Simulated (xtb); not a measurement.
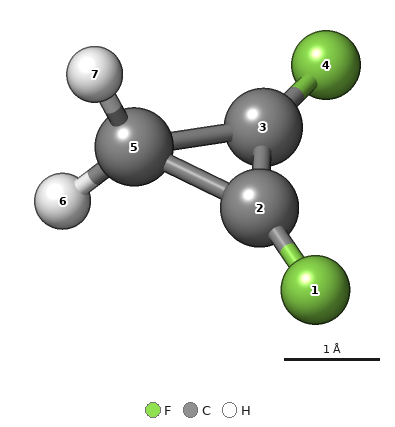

*The input geometry (ball-and-stick view, seen at a tilt; atoms are numbered from 1 in the order of the input).*

## C$_{3}$H$_{2}$F$_{2}$: geometry relaxation (part 1 of 5)

- system: C$_{3}$H$_{2}$F$_{2}$, multiplicity 3
- method: GFN2-xTB, GBSA solvent methanol (xtb 6.7.1)

The input holds or restrains some coordinates. The geometry comes from this level: GFN2-xTB.

### The input (mol.sdf)
```

     RDKit          3D

  7  7  0  0  0  0  0  0  0  0999 V2000
    0.0410   -1.9285    0.9853 F   0  0  0  0  0  0  0  0  0  0  0  0
   -0.0722   -0.7968    0.3227 C   0  0  0  0  0  0  0  0  0  0  0  0
   -0.6490   -0.0611   -0.5653 C   0  0  0  0  0  0  0  0  0  0  0  0
   -1.5642    0.1207   -1.4937 F   0  0  0  0  0  0  0  0  0  0  0  0
    0.4985    0.5917    0.1666 C   0  0  0  0  0  0  0  0  0  0  0  0
    0.2965    1.3444    0.9211 H   0  0  0  0  0  0  0  0  0  0  0  0
    1.4495    0.7296   -0.3367 H   0  0  0  0  0  0  0  0  0  0  0  0
  2  1  1  0
  3  2  2  0
  4  3  1  0
  5  3  1  0
  5  2  1  0
  6  5  1  0
  7  5  1  0
M  END
$$$$
```

### File xcontrol
```
$constrain
   force constant=1
   distance: 5, 3, 1.359
$end
```

Run as:
```bash
xtb mol.sdf --uhf 2 -I xcontrol --gfn2 --molden --gbsa methanol --opt loose | tee xtb.out
```

### The program's output
```
* xtb version 6.7.1
   ID    Z sym.   atoms
    1    9 F      1, 4
    2    6 C      2, 3, 5
    3    1 H      6, 7
constraining bond 5 3 to    1.3590000 Å, actual value:    1.5094973 Å

           -------------------------------------------------
          |                Calculation Setup                |
           -------------------------------------------------

          program call               : xtb mol.sdf --uhf 2 -I xcontrol --gfn2 --molden --gbsa methanol --opt loose
          coordinate file            : mol.sdf
          omp threads                :                     1

           -------------------------------------------------
          |                 G F N 2 - x T B                 |
           -------------------------------------------------

      * Hamiltonian:
        H0-scaling (s, p, d)           1.850000    2.230000    2.230000
        zeta-weighting                 0.500000
      * Dispersion:
        s8                             2.700000
        a1                             0.520000
        a2                             5.000000
        s9                             5.000000
      * Repulsion:
        kExp                           1.500000    1.000000
        rExp                           1.000000
      * Coulomb:
        alpha                          2.000000
        third order                    shell-resolved
        anisotropic                    true
        a3                             3.000000
        a5                             4.000000
        cn-shift                       1.200000
        cn-exp                         4.000000
        max-rad                        5.000000

      * Solvation model:               GBSA
        Solvent                        methanol
        Parameter file                 internal GFN2-xTB/GBSA
        Dielectric constant                3.2700E+01
        Reference state                gsolv [1 M gas/solution]
        Free energy shift                  3.3569E-03 Eh       2.1065E+00 kcal/mol
        Temperature                        2.9815E+02 K
        Density                            7.9200E-01 kg/L
        Solvent mass                       3.2040E+01 g/mol
        Interaction kernel             Still
        Born radius scaling (c1)           1.6087E+00
        Born radii integrator          GBOBC
        Born offset                        5.6550E-04 a0       1.0686E-03 AA
        H-bond correction              true
        Ion screening                  false
        Surface tension                    1.0000E-05 Eh       1.5569E+01 dyn/cm
        Grid points                               230 per atom

          ...................................................
          :                      SETUP                      :
          :.................................................:
          :  # basis functions                  22          :
          :  # atomic orbitals                  22          :
          :  # shells                           12          :
          :  # electrons                        28          :
          :  max. iterations                   250          :
          :  Hamiltonian                  GFN2-xTB          :
          :  restarted?                      false          :
          :  GBSA solvation                   true          :
          :  PC potential                    false          :
          :  electronic temp.          300.0000000     K    :
          :  accuracy                    1.0000000          :
          :  -> integral cutoff          0.2500000E+02      :
          :  -> integral neglect         0.1000000E-07      :
          :  -> SCF convergence          0.1000000E-05 Eh   :
          :  -> wf. convergence          0.1000000E-03 e    :
          :  Broyden damping             0.4000000          :
          :  net charge                          0          :
          :  unpaired electrons                  2          :
          ...................................................

 iter      E             dE          RMSdq      gap      omega  full diag
   1    -16.7575637 -0.167576E+02  0.309E+00    3.06       0.0  T
   2    -16.7583426 -0.778899E-03  0.189E+00    3.11       1.0  T
   3    -16.7586081 -0.265537E-03  0.211E-01    3.10       1.0  T
   4    -16.7586982 -0.900884E-04  0.115E-01    3.13       1.0  T
   5    -16.7587131 -0.148780E-04  0.247E-02    3.12       1.5  T
   6    -16.7587140 -0.972093E-06  0.108E-02    3.12       3.5  T
   7    -16.7587140  0.158012E-07  0.685E-03    3.12       5.5  T
   8    -16.7587141 -0.117254E-06  0.706E-04    3.12      53.5  T
   9    -16.7587141 -0.155229E-09  0.173E-04    3.12     218.1  T

   *** convergence criteria satisfied after 9 iterations ***

         #    Occupation            Energy/Eh            Energy/eV
      -------------------------------------------------------------
         1        2.0000           -0.8486472             -23.0929
       ...           ...                  ...                  ...
         9        2.0000           -0.5462217             -14.8634
        10        2.0000           -0.5433355             -14.7849
        11        2.0000           -0.5111982             -13.9104
        12        2.0000           -0.4559247             -12.4063
        13        2.0000           -0.4544606             -12.3665
        14        1.0000           -0.3962887             -10.7836
        15        1.0000           -0.2045626              -5.5664 (HOMO)
        16                         -0.0897887              -2.4433 (LUMO)
        17                          0.0263755               0.7177
        18                          0.0608207               1.6550
        19                          0.1762113               4.7950
        20                          0.2410411               6.5591
       ...                                ...                  ...
        22                          0.9281562              25.2564
      -------------------------------------------------------------
                  HL-Gap            0.1147739 Eh            3.1232 eV
             Fermi-level           -0.2862299 Eh           -7.7887 eV

 transition dipole moment (au) for excitation:          14          15
     X       Y       Z
   0.5854  -0.7462   0.9003  total (au/Debye):    1.308   3.324
 dE (eV)             :    5.217
 oscillator strength :  0.30909E+00

 SCC (total)                   0 d,  0 h,  0 min,  0.003 sec
 SCC setup                      ...        0 min,  0.000 sec (  4.806%)
 Dispersion                     ...        0 min,  0.000 sec (  0.795%)
 classical contributions        ...        0 min,  0.000 sec (  0.265%)
 integral evaluation            ...        0 min,  0.000 sec ( 11.900%)
 iterations                     ...        0 min,  0.001 sec ( 37.307%)
 molecular gradient             ...        0 min,  0.001 sec ( 26.866%)
 printout                       ...        0 min,  0.001 sec ( 17.830%)

         :::::::::::::::::::::::::::::::::::::::::::::::::::::
         ::                     SUMMARY                     ::
         :::::::::::::::::::::::::::::::::::::::::::::::::::::
         :: total energy             -16.522123019384 Eh    ::
         :: total w/o Gsasa/hb       -16.520298626990 Eh    ::
         :: gradient norm              0.846912211381 Eh/a0 ::
         :: HOMO-LUMO gap              3.123155536716 eV    ::
         ::.................................................::
         :: SCC energy               -16.758713432115 Eh    ::
         :: -> isotropic ES            0.017189367461 Eh    ::
         :: -> anisotropic ES         -0.000522478520 Eh    ::
         :: -> anisotropic XC         -0.003046831391 Eh    ::
         :: -> dispersion             -0.002636967282 Eh    ::
         :: -> Gsolv                  -0.006066976719 Eh    ::
         ::    -> Gelec               -0.004242584325 Eh    ::
         ::    -> Gsasa               -0.004077279086 Eh    ::
         ::    -> Ghb                 -0.001104042830 Eh    ::
         ::    -> Gshift               0.003356929523 Eh    ::
         :: repulsion energy           0.155707810263 Eh    ::
         :: add. restraining           0.080882602468 Eh    ::
         :: total charge              -0.000000000000 e     ::
         :::::::::::::::::::::::::::::::::::::::::::::::::::::

      -----------------------------------------------------------
     |                   =====================                   |
     |                        A N C O P T                        |
     |                   =====================                   |
     |               Approximate Normal Coordinate               |
     |                Rational Function Optimizer                |
      -----------------------------------------------------------
      -----------------------------------------------------------
     |                   =====================                   |
     |                        A N C O P T                        |
     |                   =====================                   |
     |               Approximate Normal Coordinate               |
     |                Rational Function Optimizer                |
      -----------------------------------------------------------

          ...................................................
          :                      SETUP                      :
          :.................................................:
          :   optimization level             loose          :
          :   max. optcycles                   200          :
          :   ANC micro-cycles                  20          :
          :   degrees of freedom                15          :
          :.................................................:
          :   RF solver                   davidson          :
          :   write xtbopt.log                true          :
          :   linear?                        false          :
          :   energy convergence         0.5000000E-04 Eh   :
          :   grad. convergence          0.4000000E-02 Eh/α :
          :   maxmium RF displ.          1.0000000          :
          :   Hlow (freq-cutoff)         0.1000000E-01      :
          :   Hmax (freq-cutoff)         5.0000000          :
          :   S6 in model hess.         20.0000000          :
          ...................................................

generating ANC from exact Hessian ...
Using Lindh-Hessian (1995)
 Shifting diagonal of input Hessian by    0.0000000000000000
 Lowest  eigenvalues of input Hessian
    0.000000    0.000000    0.000000    0.000000    0.000000    0.000000
    0.038286    0.043042    0.057273    0.106917    0.175835    0.183913
    0.358825    0.415106    0.645521    0.727207    0.958204    1.402598
 Highest eigenvalues
    0.727207    0.958204    1.402598    1.807026    2.436713    5.709668

........................................................................
.............................. CYCLE    1 ..............................
........................................................................

 iter      E             dE          RMSdq      gap      omega  full diag
   1    -16.7587141 -0.167587E+02  0.169E-05    3.12       0.0  T
   2    -16.7587141 -0.234479E-12  0.889E-06    3.12    4250.9  T
   3    -16.7587141  0.000000E+00  0.528E-06    3.12    7154.0  T
     SCC iter.                  ...        0 min,  0.000 sec
     gradient                   ...        0 min,  0.001 sec
 * total energy  :   -16.5221230 Eh     change       -0.1172502E-09 Eh
   gradient norm :     0.8468704 Eh/α   predicted     0.0000000E+00 (-100.00%)
   displ. norm   :     0.3027075 α      lambda       -0.1919016E+00
   maximum displ.:     0.1689391 α      in ANC's #9, #15, #14, ...

........................................................................
.............................. CYCLE    2 ..............................
........................................................................

 iter      E             dE          RMSdq      gap      omega  full diag
   1    -16.7695158 -0.167695E+02  0.574E-01    4.61       0.0  T
   2    -16.7706092 -0.109340E-02  0.349E-01    4.52       1.0  T
   3    -16.7707522 -0.143033E-03  0.185E-01    4.55       1.0  T
   4    -16.7707574 -0.517995E-05  0.260E-02    4.54       1.5  T
   5    -16.7707579 -0.508833E-06  0.843E-03    4.54       4.5  T
   6    -16.7707579 -0.403067E-07  0.180E-03    4.55      20.9  T
   7    -16.7707579 -0.241761E-08  0.774E-04    4.55      48.9  T
   8    -16.7707579 -0.371269E-09  0.170E-04    4.55     222.0  T
     SCC iter.                  ...        0 min,  0.001 sec
     gradient                   ...        0 min,  0.001 sec
 * total energy  :   -16.6277632 Eh     change       -0.1056402E+00 Eh
   gradient norm :     0.0895855 Eh/α   predicted    -0.1047430E+00 (  -0.85%)
   displ. norm   :     0.1182277 α      lambda       -0.6958307E-02
   maximum displ.:     0.0641336 α      in ANC's #6, #4, #9, ...

........................................................................
.............................. CYCLE    3 ..............................
........................................................................

 iter      E             dE          RMSdq      gap      omega  full diag
   1    -16.7656040 -0.167656E+02  0.227E-01    4.54       0.0  T
   2    -16.7656280 -0.239211E-04  0.140E-01    4.53       1.0  T
   3    -16.7656258  0.212239E-05  0.461E-02    4.54       1.0  T
   4    -16.7656316 -0.574693E-05  0.409E-03    4.54       9.2  T
   5    -16.7656316 -0.988373E-08  0.213E-03    4.54      17.7  T
   6    -16.7656316 -0.172205E-08  0.667E-04    4.54      56.7  T
   7    -16.7656316 -0.274742E-09  0.260E-04    4.54     145.2  T
     SCC iter.                  ...        0 min,  0.001 sec
     gradient                   ...        0 min,  0.001 sec
 * total energy  :   -16.6323672 Eh     change       -0.4604003E-02 Eh
   gradient norm :     0.0346115 Eh/α   predicted    -0.3527780E-02 ( -23.38%)
   displ. norm   :     0.0892258 α      lambda       -0.1705786E-02
   maximum displ.:     0.0443057 α      in ANC's #4, #2, #6, ...
```

Run time: the xtb run behind this (7 atoms in its input) took 0.07 s on one thread of Intel Xeon 6975P-C (Granite Rapids). The host was shared with other jobs, which can slow a run.
